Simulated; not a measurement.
## Run report: BNH₄SeF₂, molecular dynamics (part 1 of 3)

BNH₄SeF₂, computed with RKS B3LYP-D4/def2-SVP.

It belongs to a series of runs on one base structure; here: dynamics from the highest image of the converged band.

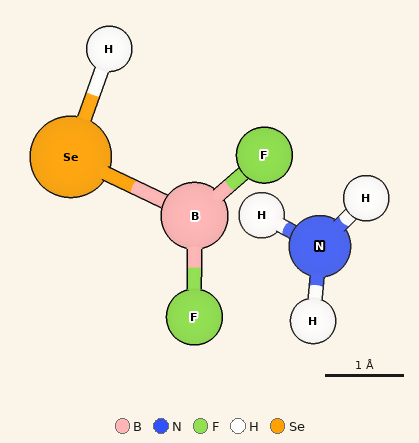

Figure 1. The starting structure (ball-and-stick view, seen at a tilt). Bond lengths as drawn: B–F 1.33 Å, B–Se 1.97 Å, H–N 1.01 Å and H–Se 1.47 Å.

Results in brief

| quantity | value |
| --- | --- |
| outcome | finished |
| mean temperature over the second half | 216 K |
| trajectory | 200 steps, 100 fs |
| ensemble | nve |
| temperature in the input | 300.0 K |
| time step | 0.5 fs |
| potential energy (last step) | −73006.0763 eV |
| mean-field energy (last step) | −73005.8535 eV |
| largest force (length of the vector) (last step) | 1.355 eV/Å |
| hardware | 2 threads of Intel Xeon (Granite Rapids), 16 GiB of memory available, shared host |
| wall time | 5 min (CPU time 9.5 min) |
| peak memory | 0.27 GiB |

So short a trajectory is not equilibrated.

The input
```yaml
crystal:
  periodic: [false, false, false]
  atoms:
    - { symbol: B, position_ang: [-0.810898, 0.487251, -0.478456] }
    - { symbol: "N", position_ang: [1.571672, -0.2889, 0.117038] }
    - { symbol: F, position_ang: [-0.92036, -0.487399, -1.374707] }
    - { symbol: F, position_ang: [-0.348119, 1.667365, -0.876601] }
    - { symbol: H, position_ang: [1.188381, -0.394407, 1.043075] }
    - { symbol: Se, position_ang: [-1.734597, 0.392776, 1.261734] }
    - { symbol: H, position_ang: [1.802196, 0.638772, -0.201765] }
    - { symbol: H, position_ang: [1.37485, -0.997602, -0.571478] }
    - { symbol: H, position_ang: [-2.123023, -1.017855, 1.081159] }
basis:
  gaussian: { orbitals: def2-SVP }
hamiltonian:
  xc: b3lyp
  dispersion: d4
md:
  timestep: 0.5
  n_steps: 200
  ensemble: nve
  temperature: 300.0
  initial_velocities: maxwell_boltzmann
  seed: 7258
```

Launch command:
```bash
dft run input.yaml --threads 2 --pin off --max-ram 3072MiB --backend cpu --events-out ev --progress --plain --runs-dir out
```

What the program printed
```
Engine: dft, x86_64-unknown-linux-gnu
Functional definition: B3LYP
  parameter a0 = 0.2
  parameter ax = 0.72
  parameter ac = 0.81
  exchange = (1 - a0 - ax)*slater_x + ax*b88_x + a0*exact_x
  correlation = (1 - ac)*vwn_rpa_c + ac*lyp_c
1155 factors; integrals over basis functions are off by at most 2.8e-4 eV
mean field evaluation 1: about -72999.1505 eV, gradient 6.1e1 eV
mean field evaluation 2: about -72989.2372 eV, gradient 8.9e1 eV
mean field evaluation 4: about -73005.8158 eV, gradient 3.9e0 eV
mean field evaluation 8: about -73005.8837 eV, gradient 1.3e-1 eV
mean field evaluation 16: about -73005.8838 eV, gradient 9.5e-6 eV
mean field -73005.88378893 eV, -2682.9167440779 hartree, gradient 9.6e-6 eV, S^2 0.000000; 0 other end points of the search recorded, 0 dependent functions left out
the calculation of the forces begins
reference -73005.88401039 eV, -2682.9167522161 hartree; 34, 34 occupied and 74, 74 virtual orbitals, 1155 factors
md step     0: t =     0.00 fs  T =   300.0 K  F+E_penalty+E_count = -73006.16629667 eV  E_kin = 0.271446 eV  conserved = -73005.89485068 eV  (28 SCF iters)
these checks for a lower state are left out or cut short: starts, cluster_reference, orbital_swaps, neighbouring_geometries, increment
1155 factors; integrals over basis functions are off by at most 2.7e-4 eV
mean field -73005.87233619 eV, -2682.9163231973 hartree, gradient 1.9e-5 eV, S^2 0.000000; 0 other end points of the search recorded, 0 dependent functions left out
the calculation of the forces begins
reference -73005.87255684 eV, -2682.9163313061 hartree; 34, 34 occupied and 74, 74 virtual orbitals, 1155 factors
md step     1: t =     0.50 fs  T =   287.8 K  F+E_penalty+E_count = -73006.15504658 eV  E_kin = 0.260401 eV  conserved = -73005.89464532 eV  (29 SCF iters, 3 dispersion substeps)
[... from here on the SCF iterations and repeated set-up lines of each step are left out, up to the last step ...]
md step     2: t =     1.00 fs  T =   256.1 K  F+E_penalty+E_count = -73006.12554047 eV  E_kin = 0.231689 eV  conserved = -73005.89385159 eV  (30 SCF iters, 3 dispersion substeps)
md step     3: t =     1.50 fs  T =   218.4 K  F+E_penalty+E_count = -73006.09039790 eV  E_kin = 0.197583 eV  conserved = -73005.89281527 eV  (30 SCF iters, 3 dispersion substeps)
md step     4: t =     2.00 fs  T =   191.8 K  F+E_penalty+E_count = -73006.06566111 eV  E_kin = 0.173548 eV  conserved = -73005.89211355 eV  (30 SCF iters, 3 dispersion substeps)
md step     5: t =     2.50 fs  T =   187.8 K  F+E_penalty+E_count = -73006.06208083 eV  E_kin = 0.169909 eV  conserved = -73005.89217200 eV  (30 SCF iters, 3 dispersion substeps)
md step     6: t =     3.00 fs  T =   205.4 K  F+E_penalty+E_count = -73006.07880620 eV  E_kin = 0.185877 eV  conserved = -73005.89292929 eV  (30 SCF iters, 3 dispersion substeps)
md step     7: t =     3.50 fs  T =   232.5 K  F+E_penalty+E_count = -73006.10427614 eV  E_kin = 0.210382 eV  conserved = -73005.89389376 eV  (31 SCF iters, 3 dispersion substeps)
md step     8: t =     4.00 fs  T =   253.1 K  F+E_penalty+E_count = -73006.12351103 eV  E_kin = 0.228982 eV  conserved = -73005.89452917 eV  (31 SCF iters, 3 dispersion substeps)
md step     9: t =     4.50 fs  T =   256.1 K  F+E_penalty+E_count = -73006.12626859 eV  E_kin = 0.231684 eV  conserved = -73005.89458434 eV  (30 SCF iters, 3 dispersion substeps)
md step    10: t =     5.00 fs  T =   239.8 K  F+E_penalty+E_count = -73006.11112194 eV  E_kin = 0.216982 eV  conserved = -73005.89413998 eV  (31 SCF iters, 3 dispersion substeps)
md step    11: t =     5.50 fs  T =   211.2 K  F+E_penalty+E_count = -73006.08451174 eV  E_kin = 0.191055 eV  conserved = -73005.89345720 eV  (31 SCF iters, 3 dispersion substeps)
md step    12: t =     6.00 fs  T =   181.3 K  F+E_penalty+E_count = -73006.05685266 eV  E_kin = 0.164041 eV  conserved = -73005.89281160 eV  (31 SCF iters, 3 dispersion substeps)
md step    13: t =     6.50 fs  T =   161.1 K  F+E_penalty+E_count = -73006.03820831 eV  E_kin = 0.145805 eV  conserved = -73005.89240288 eV  (31 SCF iters, 3 dispersion substeps)
md step    14: t =     7.00 fs  T =   157.7 K  F+E_penalty+E_count = -73006.03503218 eV  E_kin = 0.142698 eV  conserved = -73005.89233378 eV  (31 SCF iters, 3 dispersion substeps)
md step    15: t =     7.50 fs  T =   172.2 K  F+E_penalty+E_count = -73006.04843436 eV  E_kin = 0.155818 eV  conserved = -73005.89261684 eV  (31 SCF iters, 3 dispersion substeps)
md step    16: t =     8.00 fs  T =   199.8 K  F+E_penalty+E_count = -73006.07394998 eV  E_kin = 0.180770 eV  conserved = -73005.89318021 eV  (30 SCF iters, 3 dispersion substeps)
md step    17: t =     8.50 fs  T =   230.8 K  F+E_penalty+E_count = -73006.10274088 eV  E_kin = 0.208877 eV  conserved = -73005.89386378 eV  (31 SCF iters, 3 dispersion substeps)
md step    18: t =     9.00 fs  T =   254.0 K  F+E_penalty+E_count = -73006.12422435 eV  E_kin = 0.229796 eV  conserved = -73005.89442806 eV  (28 SCF iters, 3 dispersion substeps)
md step    19: t =     9.50 fs  T =   260.0 K  F+E_penalty+E_count = -73006.12990264 eV  E_kin = 0.235297 eV  conserved = -73005.89460598 eV  (29 SCF iters, 3 dispersion substeps)
md step    20: t =    10.00 fs  T =   246.7 K  F+E_penalty+E_count = -73006.11745630 eV  E_kin = 0.223227 eV  conserved = -73005.89422955 eV  (30 SCF iters, 3 dispersion substeps)
md step    21: t =    10.50 fs  T =   220.7 K  F+E_penalty+E_count = -73006.09312306 eV  E_kin = 0.199733 eV  conserved = -73005.89339042 eV  (29 SCF iters, 3 dispersion substeps)
md step    22: t =    11.00 fs  T =   196.2 K  F+E_penalty+E_count = -73006.07004197 eV  E_kin = 0.177547 eV  conserved = -73005.89249507 eV  (30 SCF iters, 3 dispersion substeps)
md step    23: t =    11.50 fs  T =   187.8 K  F+E_penalty+E_count = -73006.06196566 eV  E_kin = 0.169895 eV  conserved = -73005.89207028 eV  (30 SCF iters, 3 dispersion substeps)
md step    24: t =    12.00 fs  T =   202.2 K  F+E_penalty+E_count = -73006.07537244 eV  E_kin = 0.182980 eV  conserved = -73005.89239223 eV  (31 SCF iters, 3 dispersion substeps)
md step    25: t =    12.50 fs  T =   234.4 K  F+E_penalty+E_count = -73006.10537973 eV  E_kin = 0.212113 eV  conserved = -73005.89326633 eV  (31 SCF iters, 3 dispersion substeps)
md step    26: t =    13.00 fs  T =   270.1 K  F+E_penalty+E_count = -73006.13860107 eV  E_kin = 0.244416 eV  conserved = -73005.89418533 eV  (30 SCF iters, 3 dispersion substeps)
md step    27: t =    13.50 fs  T =   294.0 K  F+E_penalty+E_count = -73006.16070478 eV  E_kin = 0.266007 eV  conserved = -73005.89469774 eV  (30 SCF iters, 3 dispersion substeps)
md step    28: t =    14.00 fs  T =   297.0 K  F+E_penalty+E_count = -73006.16334188 eV  E_kin = 0.268695 eV  conserved = -73005.89464730 eV  (29 SCF iters, 3 dispersion substeps)
md step    29: t =    14.50 fs  T =   279.2 K  F+E_penalty+E_count = -73006.14678492 eV  E_kin = 0.252627 eV  conserved = -73005.89415773 eV  (30 SCF iters, 3 dispersion substeps)
md step    30: t =    15.00 fs  T =   248.4 K  F+E_penalty+E_count = -73006.11827248 eV  E_kin = 0.224791 eV  conserved = -73005.89348122 eV  (30 SCF iters, 3 dispersion substeps)
md step    31: t =    15.50 fs  T =   215.9 K  F+E_penalty+E_count = -73006.08820312 eV  E_kin = 0.195342 eV  conserved = -73005.89286130 eV  (31 SCF iters, 3 dispersion substeps)
md step    32: t =    16.00 fs  T =   192.1 K  F+E_penalty+E_count = -73006.06628544 eV  E_kin = 0.173818 eV  conserved = -73005.89246770 eV  (31 SCF iters, 3 dispersion substeps)
md step    33: t =    16.50 fs  T =   183.9 K  F+E_penalty+E_count = -73006.05875155 eV  E_kin = 0.166364 eV  conserved = -73005.89238705 eV  (31 SCF iters, 3 dispersion substeps)
md step    34: t =    17.00 fs  T =   192.6 K  F+E_penalty+E_count = -73006.06689703 eV  E_kin = 0.174266 eV  conserved = -73005.89263064 eV  (31 SCF iters, 3 dispersion substeps)
md step    35: t =    17.50 fs  T =   214.1 K  F+E_penalty+E_count = -73006.08688051 eV  E_kin = 0.193742 eV  conserved = -73005.89313895 eV  (31 SCF iters, 3 dispersion substeps)
md step    36: t =    18.00 fs  T =   239.8 K  F+E_penalty+E_count = -73006.11073005 eV  E_kin = 0.216954 eV  conserved = -73005.89377649 eV  (31 SCF iters, 3 dispersion substeps)
md step    37: t =    18.50 fs  T =   258.9 K  F+E_penalty+E_count = -73006.12858808 eV  E_kin = 0.234254 eV  conserved = -73005.89433424 eV  (29 SCF iters, 3 dispersion substeps)
md step    38: t =    19.00 fs  T =   262.5 K  F+E_penalty+E_count = -73006.13206967 eV  E_kin = 0.237501 eV  conserved = -73005.89456890 eV  (30 SCF iters, 3 dispersion substeps)
md step    39: t =    19.50 fs  T =   247.2 K  F+E_penalty+E_count = -73006.11801705 eV  E_kin = 0.223711 eV  conserved = -73005.89430569 eV  (29 SCF iters, 3 dispersion substeps)
md step    40: t =    20.00 fs  T =   218.2 K  F+E_penalty+E_count = -73006.09102012 eV  E_kin = 0.197439 eV  conserved = -73005.89358082 eV  (29 SCF iters, 3 dispersion substeps)
md step    41: t =    20.50 fs  T =   187.8 K  F+E_penalty+E_count = -73006.06261497 eV  E_kin = 0.169900 eV  conserved = -73005.89271451 eV  (30 SCF iters, 3 dispersion substeps)
md step    42: t =    21.00 fs  T =   170.3 K  F+E_penalty+E_count = -73006.04625253 eV  E_kin = 0.154071 eV  conserved = -73005.89218198 eV  (30 SCF iters, 3 dispersion substeps)
md step    43: t =    21.50 fs  T =   174.4 K  F+E_penalty+E_count = -73006.05011706 eV  E_kin = 0.157815 eV  conserved = -73005.89230198 eV  (31 SCF iters, 3 dispersion substeps)
md step    44: t =    22.00 fs  T =   198.3 K  F+E_penalty+E_count = -73006.07238221 eV  E_kin = 0.179388 eV  conserved = -73005.89299407 eV  (31 SCF iters, 3 dispersion substeps)
md step    45: t =    22.50 fs  T =   230.5 K  F+E_penalty+E_count = -73006.10238970 eV  E_kin = 0.208545 eV  conserved = -73005.89384514 eV  (31 SCF iters, 3 dispersion substeps)
md step    46: t =    23.00 fs  T =   256.8 K  F+E_penalty+E_count = -73006.12681259 eV  E_kin = 0.232398 eV  conserved = -73005.89441409 eV  (31 SCF iters, 3 dispersion substeps)
md step    47: t =    23.50 fs  T =   267.4 K  F+E_penalty+E_count = -73006.13639822 eV  E_kin = 0.241910 eV  conserved = -73005.89448807 eV  (29 SCF iters, 3 dispersion substeps)
md step    48: t =    24.00 fs  T =   260.1 K  F+E_penalty+E_count = -73006.12942897 eV  E_kin = 0.235305 eV  conserved = -73005.89412399 eV  (30 SCF iters, 3 dispersion substeps)
md step    49: t =    24.50 fs  T =   240.4 K  F+E_penalty+E_count = -73006.11109279 eV  E_kin = 0.217559 eV  conserved = -73005.89353360 eV  (31 SCF iters, 3 dispersion substeps)
md step    50: t =    25.00 fs  T =   218.2 K  F+E_penalty+E_count = -73006.09033884 eV  E_kin = 0.197389 eV  conserved = -73005.89294942 eV  (31 SCF iters, 3 dispersion substeps)
md step    51: t =    25.50 fs  T =   203.0 K  F+E_penalty+E_count = -73006.07623296 eV  E_kin = 0.183684 eV  conserved = -73005.89254874 eV  (31 SCF iters, 3 dispersion substeps)
md step    52: t =    26.00 fs  T =   201.9 K  F+E_penalty+E_count = -73006.07507576 eV  E_kin = 0.182644 eV  conserved = -73005.89243196 eV  (30 SCF iters, 3 dispersion substeps)
md step    53: t =    26.50 fs  T =   216.7 K  F+E_penalty+E_count = -73006.08871335 eV  E_kin = 0.196085 eV  conserved = -73005.89262824 eV  (30 SCF iters, 3 dispersion substeps)
md step    54: t =    27.00 fs  T =   244.2 K  F+E_penalty+E_count = -73006.11403433 eV  E_kin = 0.220934 eV  conserved = -73005.89310010 eV  (30 SCF iters, 3 dispersion substeps)
md step    55: t =    27.50 fs  T =   276.2 K  F+E_penalty+E_count = -73006.14360574 eV  E_kin = 0.249867 eV  conserved = -73005.89373829 eV  (31 SCF iters, 3 dispersion substeps)
md step    56: t =    28.00 fs  T =   301.9 K  F+E_penalty+E_count = -73006.16750315 eV  E_kin = 0.273147 eV  conserved = -73005.89435565 eV  (30 SCF iters, 3 dispersion substeps)
md step    57: t =    28.50 fs  T =   311.3 K  F+E_penalty+E_count = -73006.17635047 eV  E_kin = 0.281642 eV  conserved = -73005.89470838 eV  (27 SCF iters, 3 dispersion substeps)
md step    58: t =    29.00 fs  T =   299.0 K  F+E_penalty+E_count = -73006.16512643 eV  E_kin = 0.270547 eV  conserved = -73005.89457923 eV  (29 SCF iters, 3 dispersion substeps)
md step    59: t =    29.50 fs  T =   268.0 K  F+E_penalty+E_count = -73006.13637267 eV  E_kin = 0.242449 eV  conserved = -73005.89392349 eV  (30 SCF iters, 3 dispersion substeps)
md step    60: t =    30.00 fs  T =   229.5 K  F+E_penalty+E_count = -73006.10061645 eV  E_kin = 0.207626 eV  conserved = -73005.89299044 eV  (30 SCF iters, 3 dispersion substeps)
md step    61: t =    30.50 fs  T =   199.0 K  F+E_penalty+E_count = -73006.07236222 eV  E_kin = 0.180098 eV  conserved = -73005.89226458 eV  (30 SCF iters, 3 dispersion substeps)
md step    62: t =    31.00 fs  T =   188.5 K  F+E_penalty+E_count = -73006.06273231 eV  E_kin = 0.170561 eV  conserved = -73005.89217179 eV  (30 SCF iters, 3 dispersion substeps)
md step    63: t =    31.50 fs  T =   199.4 K  F+E_penalty+E_count = -73006.07314219 eV  E_kin = 0.180385 eV  conserved = -73005.89275763 eV  (31 SCF iters, 3 dispersion substeps)
md step    64: t =    32.00 fs  T =   222.1 K  F+E_penalty+E_count = -73006.09463109 eV  E_kin = 0.200979 eV  conserved = -73005.89365181 eV  (31 SCF iters, 3 dispersion substeps)
md step    65: t =    32.50 fs  T =   242.0 K  F+E_penalty+E_count = -73006.11335714 eV  E_kin = 0.219003 eV  conserved = -73005.89435439 eV  (30 SCF iters, 3 dispersion substeps)
md step    66: t =    33.00 fs  T =   247.1 K  F+E_penalty+E_count = -73006.11815181 eV  E_kin = 0.223593 eV  conserved = -73005.89455859 eV  (30 SCF iters, 3 dispersion substeps)
md step    67: t =    33.50 fs  T =   233.3 K  F+E_penalty+E_count = -73006.10536399 eV  E_kin = 0.211105 eV  conserved = -73005.89425931 eV  (31 SCF iters, 3 dispersion substeps)
md step    68: t =    34.00 fs  T =   205.1 K  F+E_penalty+E_count = -73006.07919558 eV  E_kin = 0.185539 eV  conserved = -73005.89365665 eV  (30 SCF iters, 3 dispersion substeps)
md step    69: t =    34.50 fs  T =   172.2 K  F+E_penalty+E_count = -73006.04877836 eV  E_kin = 0.155773 eV  conserved = -73005.89300542 eV  (31 SCF iters, 3 dispersion substeps)
md step    70: t =    35.00 fs  T =   145.6 K  F+E_penalty+E_count = -73006.02422223 eV  E_kin = 0.131707 eV  conserved = -73005.89251494 eV  (30 SCF iters, 3 dispersion substeps)
md step    71: t =    35.50 fs  T =   133.6 K  F+E_penalty+E_count = -73006.01324141 eV  E_kin = 0.120927 eV  conserved = -73005.89231427 eV  (24 SCF iters, 3 dispersion substeps)
md step    72: t =    36.00 fs  T =   139.9 K  F+E_penalty+E_count = -73006.01901344 eV  E_kin = 0.126562 eV  conserved = -73005.89245188 eV  (23 SCF iters, 3 dispersion substeps)
md step    73: t =    36.50 fs  T =   161.9 K  F+E_penalty+E_count = -73006.03936917 eV  E_kin = 0.146471 eV  conserved = -73005.89289816 eV  (25 SCF iters, 3 dispersion substeps)
md step    74: t =    37.00 fs  T =   192.0 K  F+E_penalty+E_count = -73006.06730780 eV  E_kin = 0.173769 eV  conserved = -73005.89353917 eV  (31 SCF iters, 3 dispersion substeps)
md step    75: t =    37.50 fs  T =   219.6 K  F+E_penalty+E_count = -73006.09290859 eV  E_kin = 0.198737 eV  conserved = -73005.89417149 eV  (30 SCF iters, 3 dispersion substeps)
md step    76: t =    38.00 fs  T =   234.4 K  F+E_penalty+E_count = -73006.10662733 eV  E_kin = 0.212096 eV  conserved = -73005.89453088 eV  (27 SCF iters, 3 dispersion substeps)
md step    77: t =    38.50 fs  T =   231.0 K  F+E_penalty+E_count = -73006.10340856 eV  E_kin = 0.209017 eV  conserved = -73005.89439127 eV  (29 SCF iters, 3 dispersion substeps)
md step    78: t =    39.00 fs  T =   212.5 K  F+E_penalty+E_count = -73006.08600552 eV  E_kin = 0.192279 eV  conserved = -73005.89372660 eV  (30 SCF iters, 3 dispersion substeps)
md step    79: t =    39.50 fs  T =   190.4 K  F+E_penalty+E_count = -73006.06509700 eV  E_kin = 0.172268 eV  conserved = -73005.89282852 eV  (30 SCF iters, 3 dispersion substeps)
md step    80: t =    40.00 fs  T =   179.5 K  F+E_penalty+E_count = -73006.05463991 eV  E_kin = 0.162428 eV  conserved = -73005.89221193 eV  (31 SCF iters, 3 dispersion substeps)
md step    81: t =    40.50 fs  T =   189.9 K  F+E_penalty+E_count = -73006.06407463 eV  E_kin = 0.171795 eV  conserved = -73005.89227935 eV  (30 SCF iters, 3 dispersion substeps)
md step    82: t =    41.00 fs  T =   220.3 K  F+E_penalty+E_count = -73006.09234973 eV  E_kin = 0.199344 eV  conserved = -73005.89300525 eV  (31 SCF iters, 3 dispersion substeps)
md step    83: t =    41.50 fs  T =   259.0 K  F+E_penalty+E_count = -73006.12830369 eV  E_kin = 0.234349 eV  conserved = -73005.89395488 eV  (30 SCF iters, 3 dispersion substeps)
md step    84: t =    42.00 fs  T =   290.1 K  F+E_penalty+E_count = -73006.15713290 eV  E_kin = 0.262515 eV  conserved = -73005.89461741 eV  (30 SCF iters, 3 dispersion substeps)
```
